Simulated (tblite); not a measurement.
Run report: C3H7NO2Si, geometry relaxation (part 1 of 3)

System: C3H7NO2Si, SMILES C=CO[SiH2]C(N)=O.
Method: GFN2-xTB geometry optimisation, gas phase (tblite 0.8.0).

It belongs to a series of runs on one base structure; here: H on Si replaced by CONH2.

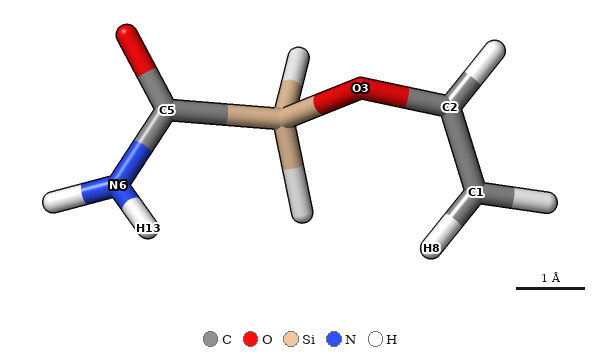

The structure as given in the input (stick view, seen at a tilt; atoms are numbered from 1 in the order of the input).

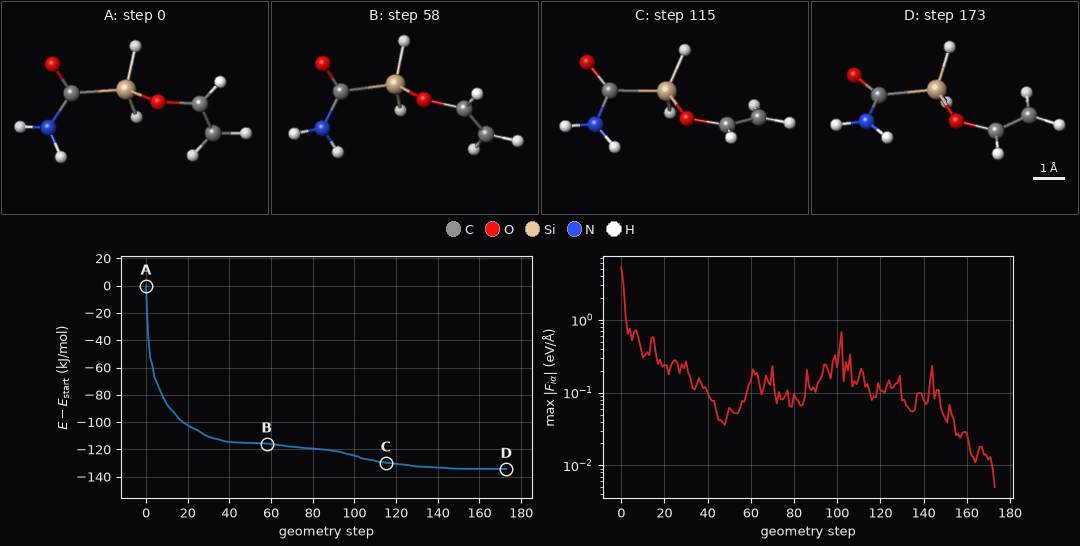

Frames of the relaxation (ball-and-stick view, seen at a tilt) above the curves, on which the letters mark them (steps are counted from 0).

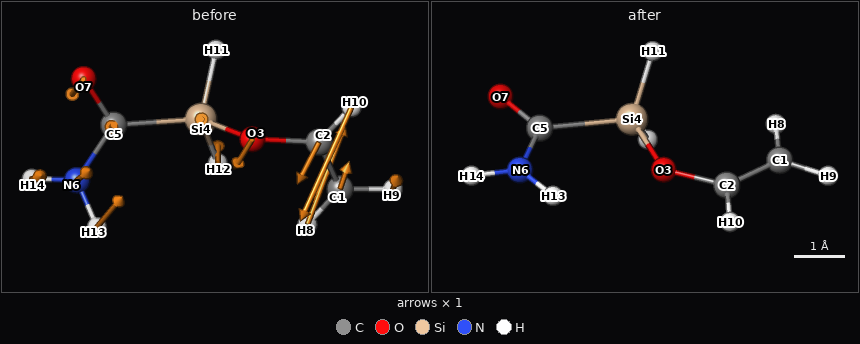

Before (left) and after (right) the relaxation, at one scale (ball-and-stick view, seen at a tilt). The orange arrows give the displacements, at true length. After 173 geometry steps the energy has fallen by 134.2 kJ/mol. The largest force component goes from 5.3 to 0.005 eV/Å. The largest move after the best rigid fit is that of H10, 2.56 Å. By element the largest moves are H 2.56 Å, O 1.82 Å, C 0.99 Å, N 0.93 Å, Si 0.51 Å. Distances before and after: O3–Si4 1.742 → 1.636 Å, Si4–C5 1.807 → 1.911 Å, C5–N6 1.405 → 1.350 Å, C2–O3 1.398 → 1.348 Å. Among the angles that change: C2–O3–Si4 113.7° → 131.3°, O3–Si4–C5 115.4° → 102.2°, C1–C2–O3 119.5° → 126.2°. (Atoms are counted from 1 in the order of the input.)

The input that produced these results follows, with the program's output.

Input:
```
{"job": {"kind": "relax", "xc": "GFN2-xTB", "basis": "xTB"}, "charge": 0, "multiplicity": 1}
C      2.589300    -0.151300     0.918400
C      1.892700     0.979000     1.094900
O      0.501000     0.918200     1.216300
Si    -0.305400     0.386600    -0.233700
C     -2.078600     0.082700    -0.067500
N     -2.583600    -1.218600     0.091300
O     -2.900500     1.039900    -0.121700
H      2.121500    -1.117600     0.848800
H      3.673200    -0.037700     0.845100
H      2.355800     1.944700     1.183800
H     -0.120500     1.474300    -1.218000
H      0.351700    -0.844100    -0.674600
H     -2.111700    -1.833200     0.804700
H     -3.385500    -1.623400    -0.429900
```

The first line tells a small driver script what to run in tblite; the rest is the geometry in Å.

Run as:
```bash
OMP_NUM_THREADS=1 python <driver script> task.json out
```

What the program printed:
```
step      E/eV     max force
  0    -618.73097    5.496
  1    -619.11089    4.360
  2    -619.27812    1.356
  3    -619.33204    0.787
  4    -619.42250    0.780
  5    -619.46011    0.650
  6    -619.49978    0.757
  7    -619.53511    0.755
  8    -619.56956    0.736
  9    -619.60050    0.532
 10    -619.63084    0.409
 11    -619.65305    0.386
 12    -619.67032    0.380
 13    -619.68528    0.367
 14    -619.70470    0.574
 15    -619.72561    0.583
 16    -619.74499    0.353
 17    -619.75781    0.283
 18    -619.77072    0.294
 19    -619.77970    0.324
 20    -619.79061    0.320
 21    -619.80002    0.281
 22    -619.80884    0.206
 23    -619.81586    0.243
 24    -619.82377    0.305
 25    -619.83100    0.289
 26    -619.84108    0.302
 27    -619.85159    0.227
 28    -619.86225    0.303
 29    -619.87013    0.280
 30    -619.87747    0.298
 31    -619.88281    0.230
 32    -619.88779    0.185
 33    -619.89246    0.141
 34    -619.89554    0.127
 35    -619.89910    0.167
 36    -619.90360    0.218
 37    -619.90900    0.188
 38    -619.91317    0.129
 39    -619.91541    0.125
 40    -619.91727    0.105
 41    -619.91900    0.110
 42    -619.92045    0.092
 43    -619.92132    0.086
 44    -619.92210    0.058
 45    -619.92282    0.049
 46    -619.92336    0.056
 47    -619.92370    0.049
 48    -619.92400    0.038
 49    -619.92442    0.048
 50    -619.92497    0.067
 51    -619.92554    0.063
 52    -619.92599    0.053
 53    -619.92639    0.054
 54    -619.92684    0.055
 55    -619.92735    0.063
 56    -619.92791    0.080
 57    -619.92855    0.081
 58    -619.92951    0.113
 59    -619.93114    0.140
 60    -619.93369    0.147
 61    -619.93665    0.239
 62    -619.93867    0.230
 63    -619.93902    0.210
 64    -619.94228    0.160
 65    -619.94368    0.102
 66    -619.94562    0.120
 67    -619.94869    0.181
 68    -619.95077    0.149
 69    -619.95300    0.176
 70    -619.95300    0.258
 71    -619.95555    0.117
 72    -619.95650    0.088
 73    -619.95836    0.127
 74    -619.96042    0.132
 75    -619.96222    0.110
 76    -619.96332    0.109
 77    -619.96407    0.112
 78    -619.96499    0.073
 79    -619.96627    0.066
 80    -619.96760    0.104
 81    -619.96878    0.094
 82    -619.96985    0.081
 83    -619.97123    0.083
 84    -619.97307    0.079
 85    -619.97485    0.118
 86    -619.97624    0.228
 87    -619.97792    0.161
 88    -619.98002    0.128
 89    -619.98341    0.119
 90    -619.98558    0.124
 91    -619.98791    0.162
 92    -619.98959    0.207
 93    -619.99187    0.184
 94    -619.99606    0.257
 95    -620.00136    0.286
 96    -620.00620    0.274
 97    -620.01031    0.232
 98    -620.01218    0.304
 99    -620.01694    0.387
100    -620.02223    0.241
101    -620.02662    0.408
102    -620.02706    0.722
103    -620.03960    0.164
104    -620.04268    0.379
105    -620.04691    0.292
106    -620.04915    0.388
107    -620.05201    0.160
108    -620.05437    0.204
109    -620.05673    0.136
110    -620.06018    0.193
111    -620.06614    0.228
112    -620.06835    0.297
113    -620.07110    0.135
114    -620.07267    0.171
115    -620.07423    0.117
116    -620.07579    0.084
117    -620.07675    0.114
118    -620.07882    0.115
119    -620.08088    0.182
120    -620.08335    0.159
121    -620.08571    0.158
122    -620.08687    0.142
123    -620.08820    0.127
124    -620.08971    0.189
125    -620.09167    0.121
126    -620.09404    0.143
127    -620.09751    0.150
128    -620.09977    0.137
129    -620.10205    0.174
130    -620.10365    0.085
131    -620.10425    0.083
132    -620.10474    0.068
133    -620.10528    0.063
134    -620.10605    0.073
135    -620.10692    0.068
136    -620.10790    0.081
137    -620.10881    0.118
138    -620.10978    0.118
139    -620.11070    0.104
140    -620.11150    0.085
141    -620.11237    0.076
142    -620.11349    0.084
143    -620.11485    0.170
144    -620.11559    0.266
145    -620.11715    0.092
146    -620.11812    0.141
147    -620.11902    0.150
148    -620.11965    0.097
149    -620.12013    0.069
150    -620.12054    0.057
151    -620.12079    0.041
152    -620.12098    0.075
153    -620.12113    0.055
154    -620.12123    0.044
155    -620.12131    0.032
156    -620.12137    0.038
157    -620.12144    0.034
158    -620.12150    0.031
159    -620.12158    0.037
160    -620.12167    0.040
161    -620.12174    0.029
162    -620.12179    0.018
163    -620.12181    0.018
164    -620.12184    0.016
165    -620.12186    0.016
166    -620.12188    0.023
167    -620.12191    0.024
168    -620.12195    0.020
169    -620.12199    0.020
170    -620.12204    0.015
171    -620.12208    0.017
172    -620.12211    0.014
173    -620.12211    0.006
```

Trajectory as extended XYZ (Å, eV, eV/Å), 34 of the 174 frames kept, from step=0 to step=173:
```
14
Properties=species:S:1:pos:R:3:forces:R:3 step=0 energy=-618.73097
C     2.5893   -0.1513    0.9184    0.4110   1.5200   0.1720
C     1.8927    0.9790    1.0949   -0.8040  -1.8890   0.0930
O     0.5010    0.9182    1.2163    0.1270  -0.2890  -2.0000
Si   -0.3054    0.3866   -0.2337    3.2190   1.3470   1.1630
C    -2.0786    0.0827   -0.0675   -5.2930   0.8540   1.2100
N    -2.5836   -1.2186    0.0913    0.8580  -0.6070   0.2550
O    -2.9005    1.0399   -0.1217    2.0400  -2.2640  -0.5900
H     2.1215   -1.1176    0.8488    0.1920   0.1730   0.0150
H     3.6732   -0.0377    0.8451   -0.5010  -0.4260   0.0580
H     2.3558    1.9447    1.1838   -0.2170   0.1620   0.0460
H    -0.1205    1.4743   -1.2180   -0.0530  -0.2290   0.1770
H     0.3517   -0.8441   -0.6746   -0.0740  -0.0980  -0.0730
H    -2.1117   -1.8332    0.8047   -0.5940   0.8320  -1.5510
H    -3.3855   -1.6234   -0.4299    0.6890   0.9140   1.0260
14
Properties=species:S:1:pos:R:3:forces:R:3 step=5 energy=-619.46011
C     2.6153   -0.1299    0.9302   -0.0230   0.3060   0.1140
C     1.8744    0.9453    1.1116    0.2280  -0.4700  -0.1930
O     0.5234    0.9177    1.1208   -0.2410   0.0240   0.2940
Si   -0.2739    0.4088   -0.1959    0.0810  -0.0620  -0.2030
C    -2.1369    0.0954    0.0480   -0.3180  -0.2960  -0.2990
N    -2.5319   -1.2183    0.0595    0.2590  -0.1380   0.0200
O    -2.9186    0.9833   -0.2072   -0.2280   0.2140  -0.1570
H     2.1579   -1.0871    0.8471   -0.0700  -0.3680  -0.0750
H     3.6752   -0.0696    0.8593    0.3390   0.0030   0.1470
H     2.2968    1.9216    1.1915    0.1290   0.5260   0.1540
H    -0.1215    1.4586   -1.2069   -0.0970  -0.0590  -0.0280
H     0.3387   -0.8414   -0.6825   -0.1930   0.0370  -0.0330
H    -2.0989   -1.8313    0.7236    0.2460  -0.2110  -0.1480
H    -3.4005   -1.5537   -0.3412   -0.1130   0.4950   0.4060
14
Properties=species:S:1:pos:R:3:forces:R:3 step=10 energy=-619.63084
C     2.6483   -0.1316    0.9502    0.1010   0.0890  -0.0260
C     1.8947    0.9444    1.0989   -0.0990  -0.1360   0.1830
O     0.5245    0.8964    1.1298    0.2040  -0.0950  -0.1430
Si   -0.2885    0.4162   -0.1995    0.1070   0.0320  -0.1490
C    -2.1581    0.0925   -0.0106    0.1550   0.0070  -0.0300
N    -2.4909   -1.2291    0.0419   -0.1930   0.1820   0.1070
O    -2.9870    0.9403   -0.2810    0.1220  -0.2430   0.0450
H     2.1983   -1.1107    0.8305    0.1370   0.2890   0.0280
H     3.7289   -0.0832    0.9217   -0.2970   0.0660   0.1050
H     2.2698    1.9576    1.2328    0.0400  -0.2700  -0.0180
H    -0.1500    1.4453   -1.2236    0.0140   0.0810  -0.0590
H     0.2780   -0.8468   -0.7029   -0.0630   0.0140   0.0100
H    -2.0049   -1.8910    0.6325   -0.0360   0.2410  -0.3050
H    -3.4638   -1.4007   -0.1628   -0.1920  -0.2590   0.2510
14
Properties=species:S:1:pos:R:3:forces:R:3 step=16 energy=-619.74499
C     2.6860   -0.1174    0.9723   -0.1020  -0.0680   0.1310
C     1.8873    0.9170    1.1473    0.0330   0.0790  -0.2520
O     0.5244    0.8449    1.0807    0.0920   0.0360  -0.1440
Si   -0.2796    0.4230   -0.2824   -0.2040   0.0010   0.1770
C    -2.1619    0.0780   -0.0702   -0.0370   0.0380  -0.1600
N    -2.5587   -1.2077    0.0823    0.0980   0.1270   0.1370
O    -2.9882    0.9277   -0.3321   -0.0360   0.3470   0.0530
H     2.2543   -1.0885    0.8130    0.1240  -0.1060  -0.0440
H     3.7570   -0.0389    1.0207   -0.1050   0.0410   0.0520
H     2.2823    1.9192    1.2806   -0.2110  -0.0200   0.1530
H    -0.1539    1.4873   -1.2712    0.0520  -0.0070  -0.0130
H     0.2283   -0.8679   -0.7343    0.1660  -0.1540  -0.2010
H    -1.9254   -1.8858    0.4535    0.0570  -0.2610   0.0610
H    -3.5526   -1.3913    0.0978    0.0740  -0.0540   0.0530
14
Properties=species:S:1:pos:R:3:forces:R:3 step=21 energy=-619.80002
C     2.6873   -0.1252    1.0062   -0.0100   0.0200  -0.1030
C     1.8781    0.9070    1.1197   -0.0730   0.0030   0.1080
O     0.5264    0.8367    1.0156   -0.1810  -0.0160   0.0180
Si   -0.2952    0.4035   -0.3247    0.0910  -0.0740  -0.1920
C    -2.1787    0.0961   -0.1035    0.0340  -0.0760   0.1040
N    -2.5721   -1.1782    0.1475    0.0670  -0.0900   0.1280
O    -2.9803    0.9790   -0.3356   -0.0330  -0.1000   0.0920
H     2.3082   -1.1054    0.7949   -0.0150  -0.1080  -0.0350
H     3.7469   -0.0076    1.0830    0.1470   0.0020   0.1200
H     2.2374    1.9032    1.3397   -0.0270   0.0640   0.0190
H    -0.1400    1.4924   -1.2860   -0.0110  -0.0680  -0.0630
H     0.2425   -0.8862   -0.7959    0.0010   0.0560  -0.1010
H    -1.9055   -1.9041    0.3709   -0.1410   0.2380  -0.0480
H    -3.5555   -1.4117    0.2261    0.1520   0.1480  -0.0480
14
Properties=species:S:1:pos:R:3:forces:R:3 step=26 energy=-619.84108
C     2.6947   -0.1208    1.0133    0.0060   0.0480   0.1310
C     1.8420    0.8840    1.1321   -0.0290  -0.1180   0.0030
O     0.4948    0.8053    0.9421    0.1290  -0.1550  -0.0170
Si   -0.2938    0.3703   -0.4186    0.0810   0.0580  -0.0370
C    -2.1752    0.1018   -0.1142    0.0310   0.1160   0.0330
N    -2.5590   -1.1403    0.2533    0.0780   0.0790  -0.0020
O    -2.9911    0.9810   -0.3078    0.0620   0.0650   0.0690
H     2.3840   -1.1254    0.7611   -0.0220   0.2520  -0.0350
H     3.7483    0.0213    1.2085   -0.2410   0.0180  -0.0240
H     2.1588    1.8854    1.4151   -0.0280  -0.1440  -0.0190
H    -0.1334    1.4776   -1.3504   -0.0140  -0.0210  -0.1540
H     0.2555   -0.9030   -0.9198   -0.0490   0.0570  -0.0450
H    -1.8923   -1.8833    0.2603    0.0970  -0.2540   0.1310
H    -3.5341   -1.3542    0.3830   -0.1020  -0.0010  -0.0350
14
Properties=species:S:1:pos:R:3:forces:R:3 step=31 energy=-619.88281
C     2.6831   -0.1122    1.0441   -0.0090  -0.0950   0.0280
C     1.7875    0.8481    1.1502    0.0530   0.0950  -0.0290
O     0.4685    0.7281    0.8724    0.0100  -0.0010  -0.0230
Si   -0.2745    0.3535   -0.5230   -0.1640   0.0520   0.0690
C    -2.1403    0.1268   -0.0859    0.0540  -0.1490  -0.0050
N    -2.5081   -1.1053    0.3575   -0.0590  -0.1160  -0.1900
O    -2.9655    1.0087   -0.2205    0.1660  -0.0080   0.0240
H     2.4225   -1.0981    0.7081   -0.0390  -0.0480  -0.0380
H     3.7044    0.0592    1.3188    0.0720   0.0180   0.0100
H     2.0702    1.8408    1.4792   -0.1060   0.0450   0.0850
H    -0.1257    1.4480   -1.4713    0.0150   0.0370  -0.0700
H     0.2706   -0.8985   -1.0650   -0.0640  -0.0320  -0.0410
H    -1.8948   -1.8982    0.2479   -0.0440   0.1530   0.1080
H    -3.4987   -1.3014    0.4454    0.1150   0.0500   0.0700
14
Properties=species:S:1:pos:R:3:forces:R:3 step=37 energy=-619.90900
C     2.6810   -0.1114    1.0718   -0.0290   0.0630  -0.0340
C     1.7656    0.8331    1.1593   -0.0960   0.0610   0.0190
O     0.4683    0.6856    0.8084   -0.0610   0.0280  -0.0680
Si   -0.2738    0.3524   -0.5950    0.0990  -0.1020  -0.1230
C    -2.1047    0.1155   -0.0814    0.0260   0.1250  -0.0660
N    -2.4942   -1.1063    0.3488   -0.0020  -0.0060  -0.0910
O    -2.8961    1.0360   -0.1588   -0.0600  -0.0020   0.0350
H     2.4445   -1.0792    0.6678    0.0330  -0.0050  -0.0080
H     3.6847    0.0738    1.3976    0.0680  -0.0500   0.0280
H     1.9662    1.8197    1.5623    0.0730  -0.0380   0.0350
H    -0.1224    1.4368   -1.5680   -0.0240  -0.0470   0.1340
H     0.2338   -0.9018   -1.1808   -0.0270   0.0180   0.0210
H    -1.8804   -1.8980    0.2781   -0.0420   0.0000   0.0830
H    -3.4731   -1.2566    0.5478    0.0420  -0.0470   0.0350
14
Properties=species:S:1:pos:R:3:forces:R:3 step=42 energy=-619.92045
C     2.6781   -0.0988    1.0713    0.0010  -0.0400   0.0190
C     1.7502    0.8353    1.1639    0.0370  -0.0350  -0.0090
O     0.4634    0.6911    0.7746    0.0510   0.0040   0.0240
Si   -0.2678    0.3339   -0.6285   -0.0140  -0.0030   0.0190
C    -2.0967    0.1218   -0.0968   -0.0210  -0.0150   0.0290
N    -2.4963   -1.1076    0.3055   -0.0250  -0.0420  -0.0140
O    -2.8781    1.0525   -0.1330   -0.0330  -0.0080  -0.0070
H     2.4581   -1.0660    0.6545   -0.0090   0.0250  -0.0650
H     3.6808    0.0630    1.4232   -0.0770   0.0470   0.0160
H     1.9454    1.8075    1.6020    0.0060   0.0000   0.0060
H    -0.1245    1.4352   -1.5694    0.0130   0.0410  -0.0300
H     0.2169   -0.9193   -1.2163    0.0390  -0.0610  -0.0030
H    -1.8760   -1.8969    0.3168    0.0330   0.0500   0.0150
H    -3.4542   -1.2523    0.5903    0.0000   0.0370  -0.0010
14
Properties=species:S:1:pos:R:3:forces:R:3 step=47 energy=-619.92370
C     2.6747   -0.1006    1.0769    0.0110   0.0050  -0.0280
C     1.7448    0.8305    1.1663   -0.0160  -0.0130   0.0020
O     0.4674    0.6868    0.7535   -0.0240   0.0140  -0.0040
Si   -0.2654    0.3248   -0.6485   -0.0220   0.0150   0.0030
C    -2.0937    0.1227   -0.0970    0.0010  -0.0140  -0.0200
N    -2.4989   -1.1104    0.2878    0.0320   0.0160   0.0050
O    -2.8741    1.0548   -0.1180    0.0020   0.0180  -0.0110
H     2.4668   -1.0542    0.6254    0.0180  -0.0010  -0.0310
H     3.6652    0.0707    1.4516    0.0100  -0.0140   0.0230
H     1.9288    1.7946    1.6275   -0.0080  -0.0130   0.0050
H    -0.1228    1.4360   -1.5831    0.0080  -0.0240  -0.0030
H     0.2145   -0.9344   -1.2401    0.0030   0.0290   0.0390
H    -1.8645   -1.8862    0.3368    0.0150  -0.0020   0.0220
H    -3.4436   -1.2356    0.6187   -0.0310  -0.0160  -0.0010
14
Properties=species:S:1:pos:R:3:forces:R:3 step=52 energy=-619.92599
C     2.6743   -0.1024    1.0639   -0.0180   0.0060   0.0090
C     1.7401    0.8234    1.1663    0.0030   0.0320  -0.0050
O     0.4624    0.6970    0.7512    0.0000  -0.0060   0.0220
Si   -0.2705    0.3269   -0.6473    0.0260   0.0070  -0.0060
C    -2.0981    0.1243   -0.1014    0.0030   0.0200   0.0210
N    -2.4985   -1.1100    0.2836   -0.0340  -0.0100   0.0230
O    -2.8785    1.0565   -0.1218   -0.0080  -0.0190  -0.0350
H     2.4773   -1.0489    0.5922    0.0220   0.0110  -0.0030
H     3.6552    0.0681    1.4662   -0.0010  -0.0330  -0.0390
H     1.9267    1.7822    1.6362   -0.0020  -0.0030   0.0530
H    -0.1164    1.4292   -1.5867   -0.0050   0.0140  -0.0370
H     0.2240   -0.9323   -1.2191   -0.0060  -0.0240   0.0000
H    -1.8534   -1.8751    0.3631   -0.0070   0.0110   0.0020
H    -3.4452   -1.2394    0.6115    0.0250  -0.0060  -0.0050
14
Properties=species:S:1:pos:R:3:forces:R:3 step=58 energy=-619.92951
C     2.6685   -0.1000    1.0501    0.0480   0.0170  -0.0180
C     1.7321    0.8226    1.1726    0.0140  -0.0950   0.0590
O     0.4580    0.7135    0.7421    0.0310   0.0360  -0.0120
Si   -0.2694    0.3297   -0.6566   -0.0180  -0.0130   0.0310
C    -2.1005    0.1303   -0.1057   -0.0370  -0.0120  -0.0560
N    -2.4969   -1.1055    0.2847    0.0250   0.0350   0.0360
O    -2.8910    1.0532   -0.1517    0.0310  -0.0140  -0.0130
H     2.5072   -1.0264    0.5282   -0.0980   0.0280  -0.0150
H     3.6427    0.0470    1.4768    0.0080   0.0490  -0.0100
H     1.9083    1.7530    1.7005   -0.0010  -0.0040   0.0250
H    -0.1110    1.4171   -1.6153   -0.0060  -0.0170   0.0000
H     0.2264   -0.9434   -1.1974   -0.0200  -0.0050  -0.0170
H    -1.8365   -1.8512    0.4056    0.0140  -0.0260   0.0060
H    -3.4385   -1.2403    0.6239    0.0080   0.0210  -0.0130
```

The GFN2-xTB geometry optimisation behind this (14 atoms in its input) took 1 s on one thread of Arm Neoverse V1, with a peak memory of 0.18 GiB. The host was shared with other jobs, which can slow a run.
